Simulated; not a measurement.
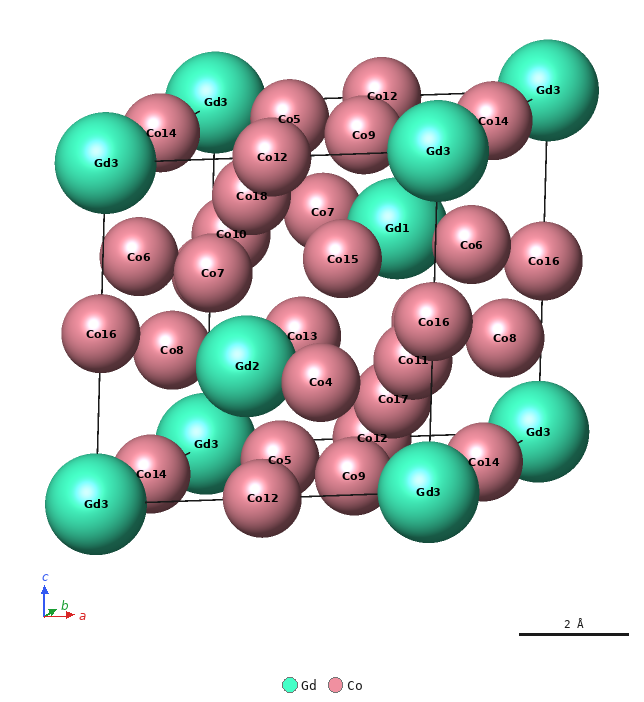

*The structure (spheres-only view of the cell of the calculation, seen slightly off an axis; atoms are numbered from 1 in the order of the input). An atom can appear more than once, as a periodic image.*

## GdCo₅: single-point calculation (part 1 of 2)

The run: single-point calculation of GdCo₅ (P6/mmm, 18 atoms in the cell). Method and program: DFT, revPBE, plane waves, PAW, spin-polarised.

The structure was built on a prototype by a generator; it need not be a known phase. Figures and captions count atoms from 1; the log counts them from 0 in places.

## Input
```yaml
crystal:
  lattice:
    - [-4.9331170149, -2.8e-09, -3.9593717595]
    - [2.466558505, 4.2722046561, -3.9593717595]
    - [2.4665585099, -4.2722046533, -3.9593717595]
  atoms:
    - { symbol: Gd, position: [0.6666666667, 0.6666666667, 0.6666666667], spin: 7.43 }
    - { symbol: Gd, position: [0.3333333333, 0.3333333333, 0.3333333333], spin: 7.43 }
    - { symbol: Gd, position: [1.0, 0.0, 1.0], spin: 7.43 }
    - { symbol: Co, position: [0.6666666667, 0.0, 0.3333333333], spin: 1.69 }
    - { symbol: Co, position: [0.3333333333, 0.6666666667, 1.0], spin: 1.69 }
    - { symbol: Co, position: [0.0, 0.3333333333, 0.6666666667], spin: 1.69 }
    - { symbol: Co, position: [0.3333333333, 0.0, 0.6666666667], spin: 1.69 }
    - { symbol: Co, position: [1.0, 0.6666666667, 0.3333333333], spin: 1.69 }
    - { symbol: Co, position: [0.6666666667, 0.3333333333, 0.0], spin: 1.69 }
    - { symbol: Co, position: [0.1666666667, 0.6666666667, 0.6666666667], spin: 1.72 }
    - { symbol: Co, position: [0.8333333333, 0.3333333333, 0.3333333333], spin: 1.72 }
    - { symbol: Co, position: [0.5, 0.0, 0.0], spin: 1.72 }
    - { symbol: Co, position: [0.3333333333, 0.8333333333, 0.3333333333], spin: 1.72 }
    - { symbol: Co, position: [1.0, 0.5, 1.0], spin: 1.72 }
    - { symbol: Co, position: [0.6666666667, 0.1666666667, 0.6666666667], spin: 1.72 }
    - { symbol: Co, position: [1.0, 0.0, 0.5], spin: 1.72 }
    - { symbol: Co, position: [0.6666666667, 0.6666666667, 0.1666666667], spin: 1.72 }
    - { symbol: Co, position: [0.3333333333, 0.3333333333, 0.8333333333], spin: 1.72 }
basis:
  ecutwfc: "25.7 Ry"
  xc_grid: 2
kpoints:
  mp_grid: { grid: [4, 4, 4], shift: [0.5, 0.5, 0.5] }
hamiltonian:
  xc: revpbe
scf:
  occupations: { method: gaussian, width: 0.05 }
  lower_state_search: "off"
output:
  forces: true
  eigenvalues: true
  stress: true
magnetization:
  spin_polarized: true
```

Machine: 8 threads of Intel Xeon (Granite Rapids), 32 GiB of memory available, shared host.

Run as:
```bash
dft run input.yaml --threads 8 --pin off --max-ram 14336MiB --backend cpu --events-out ev --progress --plain --runs-dir out
```

## The program's output
```
Warning: basis.ecutwfc = 349.6663132609458 eV is below the records' recommended 420 eV, and the density's cutoff is lower with it unless basis.ecutrho_ratio is high enough to keep the records' density cutoff: compare with a run at a higher cutoff
Engine: dft, x86_64-unknown-linux-gnu
Pseudopotentials: kind: paw
Pseudopotential: Gd, paw, valence charge 18, recommended cutoff 420 eV (normal), Gd.paw
Pseudopotential: Co, paw, valence charge 17, recommended cutoff 420 eV (normal), Co.paw
Functional definition: revPBE
  parameter kappa = 1.245
  parameter beta = 0.06672455060314922
  exchange = pbe_x(kappa = kappa, mu = beta*pi^2/3)
  correlation = pbe_c(beta = beta)
Crystal: 18 atoms, lattice volume = 250.335 Å³
Basis set: ecut = 349.6663132609458 eV, 3709 PW (Γ), exchange–correlation on 80×80×80 points (8 copies of the dense FFT grid, shifted against one another)
Bands: 215, of which v1, the nominal top of the filled ones, is band 155 counted from 1 (154 counted from 0)
Symmetry: 36 space group operations
Space group: P6/mmm (ITA 191), of the structure as read, at distance tolerance 6.3e-5 Å
Magnetic group: BNS 191.233 (UNI 1463), of the structure as read, at distance tolerance 6.3e-5 Å
k-points: 10 of 64
Non-local potential: Gd, projectors of the file, l = 0: 3, l = 1: 2, l = 2: 2, l = 3: 3
Non-local potential: Co, projectors of the file, l = 0: 3, l = 1: 2, l = 2: 3, l = 3: 1
PAW form: soft (Blöchl's): semilocal exchange-correlation on the pseudo side does not see the compensation charge
PAW frozen core: Gd, regenerated for the run's functional, and the local potential with it (the file was generated under x = pbe(κ = 0.804, μ = 0.2195149727645171), c = pbe(β = 0.06672455060314922))
PAW frozen core: Co, regenerated for the run's functional, and the local potential with it (the file was generated under x = pbe(κ = 0.804, μ = 0.2195149727645171), c = pbe(β = 0.06672455060314922))
PAW one-centre angular grid: Gd, 590 points (default); XC on 64 Gauss nodes
PAW one-centre angular grid: Co, 590 points (default); XC on 64 Gauss nodes
Initial density: superposition of atomic densities (chi_scale 0.1, normalization cell, long waves kept (reshape's long-wave potential 0.00 eV rms))
Starting moments: Σ|m| = 47.91 μB on 18 of 18 sites
Initial wavefunctions: pseudopotential atomic-orbital guess
Functional: x = revpbe(κ = 1.245, μ = 0.2195149727645171), c = pbe(β = 0.06672455060314922)
SCF iter   1: F=—  HF=-104956.826596 eV  |F-HF|=—  |Δ(HF+E_count)|=         —  Δρ=1.56e-1 (↑1.54e-1 ↓1.56e-1)  dr2=3.41e1  dr2_m=4.44e1  M=43.775 μB ∫|m|=43.887 μB  β_m=0.30  ethr=3.10e-3  ⟨swp⟩=4.0  Hψ=12619  notcnv=0  defer=282
preconditioner: auto → Kerker (q_TF=auto, 2.826 Å⁻¹)  [metal: Δε(μ)=0.004 eV  Ē_g=8.218 eV  σ=0.050 eV  W_gap=0.05  n_scr=92 (ndim 8)  ℏωp=31.7 eV  f_vac=0.000  D(μ)=32.22/eV (n_scr^D=480)]
spin=Collinear: Kerker preconditioning applied to the charge; magnetization (m = ρ↑ − ρ↓) channel mixes plain (no charge-response kernel on spin).
SCF iter   2: F=—  HF=-104960.785599 eV  |F-HF|=—  |Δ(HF+E_count)|=    3.96e0  Δρ=1.79e-1 (↑1.05e-1 ↓1.79e-1)  dr2=4.77e1  dr2_m=3.67e1  M=42.769 μB ∫|m|=43.191 μB  β_m=0.30  ethr=3.10e-3  ⟨swp⟩=2.5  Hψ=7314  notcnv=0  defer=632
SCF iter   3: F=—  HF=-104962.732904 eV  |F-HF|=—  |Δ(HF+E_count)|=    1.95e0  Δρ=1.39e-1 (↑7.65e-2 ↓1.39e-1)  dr2=3.28e1  dr2_m=2.07e1  M=42.141 μB ∫|m|=42.792 μB  β_m=0.30  ethr=3.10e-3  ⟨swp⟩=2.4  Hψ=6213  notcnv=0  defer=642
SCF iter   4: F=—  HF=-104963.244569 eV  |F-HF|=—  |Δ(HF+E_count)|=   5.12e-1  Δρ=6.90e-2 (↑5.44e-2 ↓6.90e-2)  dr2=2.27e0  dr2_m=8.46e0  M=42.323 μB ∫|m|=43.316 μB  β_m=0.30  ethr=3.10e-3  ⟨swp⟩=2.0  Hψ=5400  notcnv=0  defer=650
SCF iter   5: F=—  HF=-104964.493014 eV  |F-HF|=—  |Δ(HF+E_count)|=    1.25e0  Δρ=8.23e-2 (↑4.83e-2 ↓8.23e-2)  dr2=1.37e1  dr2_m=6.80e0  M=42.605 μB ∫|m|=43.888 μB  β_m=0.30  ethr=7.34e-4  ⟨swp⟩=2.5  Hψ=6437  notcnv=0  defer=654
SCF iter   6: F=—  HF=-104964.518222 eV  |F-HF|=—  |Δ(HF+E_count)|=   2.52e-2  Δρ=3.45e-2 (↑3.29e-2 ↓3.45e-2)  dr2=3.78e-1  dr2_m=2.55e0  M=42.253 μB ∫|m|=43.786 μB  β_m=0.30  ethr=7.34e-4  ⟨swp⟩=2.5  Hψ=5583  notcnv=0  defer=653
SCF iter   7: F=—  HF=-104964.649929 eV  |F-HF|=—  |Δ(HF+E_count)|=   1.32e-1  Δρ=2.58e-2 (↑2.50e-2 ↓2.58e-2)  dr2=1.22e-1  dr2_m=1.44e0  M=42.367 μB ∫|m|=44.063 μB  β_m=0.30  ethr=1.22e-4  ⟨swp⟩=2.5  Hψ=6810  notcnv=0  defer=650
SCF iter   8: F=—  HF=-104964.819413 eV  |F-HF|=—  |Δ(HF+E_count)|=   1.69e-1  Δρ=1.94e-2 (↑1.94e-2 ↓1.82e-2)  dr2=2.48e-1  dr2_m=7.47e-1  M=42.466 μB ∫|m|=44.358 μB  β_m=1.00  ethr=3.94e-5  ⟨swp⟩=2.2  Hψ=6030  notcnv=0  defer=650
SCF iter   9: F=—  HF=-104964.877660 eV  |F-HF|=—  |Δ(HF+E_count)|=   5.82e-2  Δρ=8.35e-3 (↑3.97e-3 ↓8.35e-3)  dr2=1.05e-1  dr2_m=7.08e-2  M=42.158 μB ∫|m|=44.627 μB  β_m=0.30  ethr=3.94e-5  ⟨swp⟩=2.5  Hψ=6935  notcnv=0  defer=646
SCF iter  10: F=—  HF=-104964.952694 eV  |F-HF|=—  |Δ(HF+E_count)|=   7.50e-2  Δρ=8.33e-3 (↑2.78e-3 ↓8.33e-3)  dr2=1.24e-1  dr2_m=5.68e-2  M=42.178 μB ∫|m|=44.727 μB  β_m=0.30  ethr=3.39e-5  ⟨swp⟩=1.6  Hψ=4051  notcnv=0  defer=646
SCF iter  11: F=—  HF=-104964.986532 eV  |F-HF|=—  |Δ(HF+E_count)|=   3.38e-2  Δρ=3.31e-3 (↑3.13e-3 ↓3.31e-3)  dr2=2.43e-2  dr2_m=1.58e-2  M=42.201 μB ∫|m|=44.824 μB  β_m=1.00  ethr=3.39e-5  ⟨swp⟩=2.0  Hψ=4266  notcnv=0  defer=646
SCF iter  12: F=—  HF=-104964.998632 eV  |F-HF|=—  |Δ(HF+E_count)|=   1.21e-2  Δρ=1.91e-3 (↑1.47e-3 ↓1.91e-3)  dr2=1.33e-3  dr2_m=6.29e-3  M=42.149 μB ∫|m|=44.938 μB  β_m=0.30  ethr=7.85e-6  ⟨swp⟩=1.9  Hψ=5034  notcnv=0  defer=646
SCF iter  13: F=—  HF=-104965.014172 eV  |F-HF|=—  |Δ(HF+E_count)|=   1.55e-2  Δρ=1.58e-3 (↑1.58e-3 ↓7.69e-4)  dr2=3.36e-3  dr2_m=2.60e-3  M=42.166 μB ∫|m|=44.982 μB  β_m=0.30  ethr=4.32e-7  ⟨swp⟩=2.0  Hψ=6724  notcnv=0  defer=646
SCF iter  14: F=—  HF=-104965.022235 eV  |F-HF|=—  |Δ(HF+E_count)|=   8.06e-3  Δρ=1.85e-3 (↑1.09e-3 ↓1.85e-3)  dr2=1.63e-3  dr2_m=4.79e-3  M=42.179 μB ∫|m|=45.018 μB  β_m=0.30  ethr=4.32e-7  ⟨swp⟩=2.0  Hψ=5384  notcnv=0  defer=646
SCF iter  15: F=—  HF=-104965.026656 eV  |F-HF|=—  |Δ(HF+E_count)|=   4.42e-3  Δρ=1.18e-3 (↑1.18e-3 ↓8.25e-4)  dr2=5.13e-4  dr2_m=2.23e-3  M=42.189 μB ∫|m|=45.050 μB  β_m=0.30  ethr=4.32e-7  ⟨swp⟩=1.9  Hψ=4922  notcnv=0  defer=646
Mixer restart at iter 15: flushing history
spin-set hold released at iteration 15 (site moments' squared step at or under half its running peak, from the soft ceiling on): the magnetisation degrees of freedom join the quasi-Newton model from the next iteration; the mixer history was flushed
SCF iter  16: F=—  HF=-104965.028921 eV  |F-HF|=—  |Δ(HF+E_count)|=   2.27e-3  Δρ=1.70e-3 (↑8.40e-4 ↓1.70e-3)  dr2=3.04e-3  dr2_m=3.31e-3  M=42.198 μB ∫|m|=45.076 μB  β_m=0.65  ethr=1.66e-7  ⟨swp⟩=2.0  Hψ=5274  notcnv=0  defer=646
SCF iter  17: F=—  HF=-104965.035127 eV  |F-HF|=—  |Δ(HF+E_count)|=   6.21e-3  Δρ=6.53e-3 (↑1.75e-3 ↓6.53e-3)  dr2=1.36e-1  dr2_m=1.61e-2  M=42.259 μB ∫|m|=45.162 μB  β_m=0.26  ethr=1.66e-7  ⟨swp⟩=2.0  Hψ=6865  notcnv=0  defer=646  recentre
SCF iter  18: F=—  HF=-104965.031547 eV  |F-HF|=—  |Δ(HF+E_count)|=   3.58e-3  Δρ=1.28e-3 (↑7.64e-4 ↓1.28e-3)  dr2=3.34e-3  dr2_m=1.63e-3  M=42.209 μB ∫|m|=45.125 μB  β_m=0.38  ethr=1.66e-7  ⟨swp⟩=2.0  Hψ=7045  notcnv=0  defer=646
SCF iter  19: F=—  HF=-104965.032285 eV  |F-HF|=—  |Δ(HF+E_count)|=   7.37e-4  Δρ=7.27e-4 (↑1.98e-4 ↓7.27e-4)  dr2=7.30e-4  dr2_m=4.54e-4  M=42.247 μB ∫|m|=45.196 μB  β_m=0.44  ethr=1.66e-7  ⟨swp⟩=2.1  Hψ=6829  notcnv=0  defer=644
SCF iter  20: F=—  HF=-104965.032390 eV  |F-HF|=—  |Δ(HF+E_count)|=   1.05e-4  Δρ=2.24e-4 (↑8.77e-5 ↓2.24e-4)  dr2=1.07e-4  dr2_m=2.85e-5  M=42.250 μB ∫|m|=45.216 μB  β_m=0.63  ethr=1.66e-7  ⟨swp⟩=2.0  Hψ=5095  notcnv=0  defer=644
SCF iter  21: F=—  HF=-104965.032350 eV  |F-HF|=—  |Δ(HF+E_count)|=   3.94e-5  Δρ=1.78e-4 (↑4.23e-5 ↓1.78e-4)  dr2=8.77e-5  dr2_m=1.33e-5  M=42.251 μB ∫|m|=45.219 μB  β_m=0.81  ethr=3.47e-8  ⟨swp⟩=1.1  Hψ=3654  notcnv=0  defer=644
SCF iter  22: F=—  HF=-104965.032191 eV  |F-HF|=—  |Δ(HF+E_count)|=   1.59e-4  Δρ=5.04e-5 (↑1.06e-5 ↓5.04e-5)  dr2=5.78e-6  dr2_m=1.20e-6  M=42.250 μB ∫|m|=45.219 μB  β_m=0.91  ethr=2.84e-8  ⟨swp⟩=1.0  Hψ=3828  notcnv=0  defer=644
SCF iter  23: F=—  HF=-104965.032191 eV  |F-HF|=—  |Δ(HF+E_count)|=   2.92e-7  Δρ=3.23e-5 (↑1.18e-5 ↓3.23e-5)  dr2=3.65e-6  dr2_m=3.28e-7  M=42.250 μB ∫|m|=45.219 μB  β_m=0.75  ethr=1.87e-9  ⟨swp⟩=2.0  Hψ=5355  notcnv=0  defer=644
SCF iter  24: F=—  HF=-104965.032191 eV  |F-HF|=—  |Δ(HF+E_count)|=   1.51e-7  Δρ=2.31e-5 (↑6.21e-6 ↓2.31e-5)  dr2=1.78e-6  dr2_m=1.84e-7  M=42.250 μB ∫|m|=45.219 μB  β_m=0.71  ethr=1.18e-9  ⟨swp⟩=1.5  Hψ=3957  notcnv=0  defer=644
SCF iter  25: F=—  HF=-104965.032191 eV  |F-HF|=—  |Δ(HF+E_count)|=   1.03e-8  Δρ=2.80e-5 (↑4.02e-6 ↓2.80e-5)  dr2=2.17e-6  dr2_m=3.39e-7  M=42.250 μB ∫|m|=45.219 μB  β_m=0.62  ethr=5.77e-10  ⟨swp⟩=2.0  Hψ=4600  notcnv=0  defer=644
SCF iter  26: F=—  HF=-104965.032191 eV  |F-HF|=—  |Δ(HF+E_count)|=   3.54e-8  Δρ=1.37e-5 (↑2.25e-6 ↓1.37e-5)  dr2=5.30e-7  dr2_m=7.90e-8  M=42.250 μB ∫|m|=45.219 μB  β_m=0.81  ethr=5.77e-10  ⟨swp⟩=1.0  Hψ=3652  notcnv=0  defer=644
SCF iter  27: F=—  HF=-104965.032191 eV  |F-HF|=—  |Δ(HF+E_count)|=   8.92e-9  Δρ=6.80e-6 (↑1.10e-6 ↓6.80e-6)  dr2=1.34e-7  dr2_m=1.94e-8  M=42.250 μB ∫|m|=45.219 μB  β_m=0.74  ethr=1.72e-10  ⟨swp⟩=1.1  Hψ=3654  notcnv=0  defer=644
SCF iter  28: F=-104965.032191 eV  HF=-104965.032191 eV  |F-HF|=2.15e-9  |Δ(HF+E_count)|=   3.71e-9  Δρ=9.70e-7 (↑2.01e-7 ↓9.70e-7)  dr2=2.61e-9  dr2_m=3.74e-10  M=42.250 μB ∫|m|=45.219 μB  ethr=3.24e-11  ⟨swp⟩=9.0  Hψ=15567  notcnv=0
SCF 1 converged in 28 iterations: F = -104965.032191 eV  dr2 = 2.61e-9
  greatest PAW one-centre occupation: 1.001 electrons in one spin orbital (limit 2), on the Co atom at site 5 (counted from 0), in its partial waves of l = 1
```

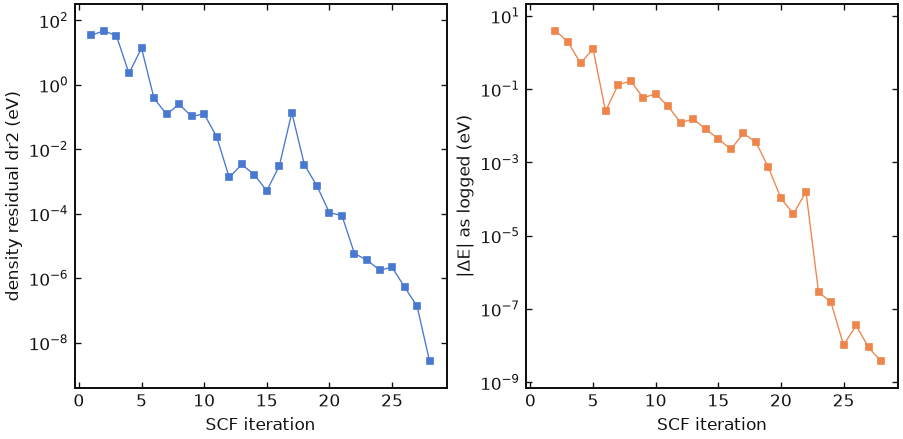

*Convergence of the self-consistent field: density residual dr2 and size of the energy change against the SCF iteration.*

The residual falls unevenly and jumps up by a factor of two or more 5 times on the way down.

```
SCF converged after 28 iterations
Magnetization: 42.2498 μB (175.6249 up, 133.3751 down)
Absolute magnetization: 45.2233 μB (∫|ρ↑−ρ↓|, with the PAW one-centre terms)
Spin contamination: 0.6754 ħ² per cell (⟨S²⟩ above its minimum at these occupations)
Per-site moments (μB) at R_I (Å): [(6.746476423738632, 1.1748562800486404), (6.746476423738632, 1.1748562800486404), (6.746476423738633, 1.1748562800486404), (1.5492682776541493, 1.0059526523986133), (1.5492682776541487, 1.0059526523986133), (1.5492682776541482, 1.0059526523986133), (1.5492682776541482, 1.0059526523986133), (1.5492682776541473, 1.0059526523986133), (1.5492682776541482, 1.0059526523986135), (1.565192865574974, 1.0059526523986135), (1.5651928655749732, 1.0059526523986135), (1.565192865574974, 1.0059526523986133), (1.5651928655749723, 1.0059526523986135), (1.565192865574974, 1.0059526523986133), (1.5651928655749727, 1.0059526523986135), (1.5651928655749734, 1.0059526523986133), (1.5651928655749732, 1.0059526523986135), (1.5651928655749718, 1.0059526523986135)]
Free energy (F): -104965.032191 eV
Harris-Foulkes:  -104965.032191 eV  (|F-HF|=2.15e-9)
Internal energy: -104964.981184 eV  (E = F + TS)
E sigma→0 (E₀):  -104965.006688 eV
Entropy (-TS):   -0.051007 eV (-2.834 meV/atom)
Fermi energy:    16.996204 eV
--- Per-component energies (eV) ---
  E_band       = -3898.744755
  E_kinetic    = 8023.806304
  E_local      = -53615.866729  (includes V_loc(G=0)·N_el)
  E_nonlocal   = 7729.581734
  E_hartree    = 22772.447065
  E_xc         = -3087.098589
  E_vxc        = -3834.236772  (∫ρ·V_xc dr)
  E_paw        = -42205.918677  (= ΣΔE_a)
  E_vpaw       = -7746.929080  (= ΣTr[D̂ρ^β])
  E_aug_tail   = 0.009587  (compensation charges beyond the density's cutoff)
  E_ewald      = -44581.160879
  E_core_change = -0.781002  (= ΣΔE_core)
  E_smearing   = -0.051007  (= −TS)
  E_closure    = -0.000000  (closes the sum)
  Σ components = -104965.032191   (vs F -104965.032191, Δ=0.00e0)
--- Forces (eV/Å), atoms counted from 1 ---
  atom   1  Gd     0.00000000    -0.00000000    -0.00000000
  atom   2  Gd     0.00000000     0.00000000     0.00000000
  atom   3  Gd     0.00000000     0.00000000     0.00000000
  atom   4  Co    -0.00000000     0.00000000     0.00000000
  atom   5  Co    -0.00000000     0.00000000     0.00000000
  atom   6  Co    -0.00000000     0.00000000     0.00000000
  atom   7  Co     0.00000000    -0.00000000    -0.00000000
  atom   8  Co     0.00000000    -0.00000000    -0.00000000
  atom   9  Co     0.00000000    -0.00000000    -0.00000000
  atom  10  Co    -0.00000000    -0.00000000     0.00000000
  atom  11  Co     0.00000000     0.00000000     0.00000000
  atom  12  Co     0.00000000     0.00000000     0.00000000
  atom  13  Co     0.00000000     0.00000000     0.00000000
  atom  14  Co     0.00000000     0.00000000     0.00000000
  atom  15  Co     0.00000000    -0.00000000     0.00000000
  atom  16  Co     0.00000000     0.00000000     0.00000000
  atom  17  Co    -0.00000000     0.00000000     0.00000000
  atom  18  Co     0.00000000     0.00000000     0.00000000
  max |Σ_I F_I| component: 2.62e-17 eV/Å
```

The run behind this (18 atoms in its input) took 9 s of wall time on 8 threads of Intel Xeon 6975P-C (Granite Rapids). The machine was shared, so the time is rough. The program was a development build.
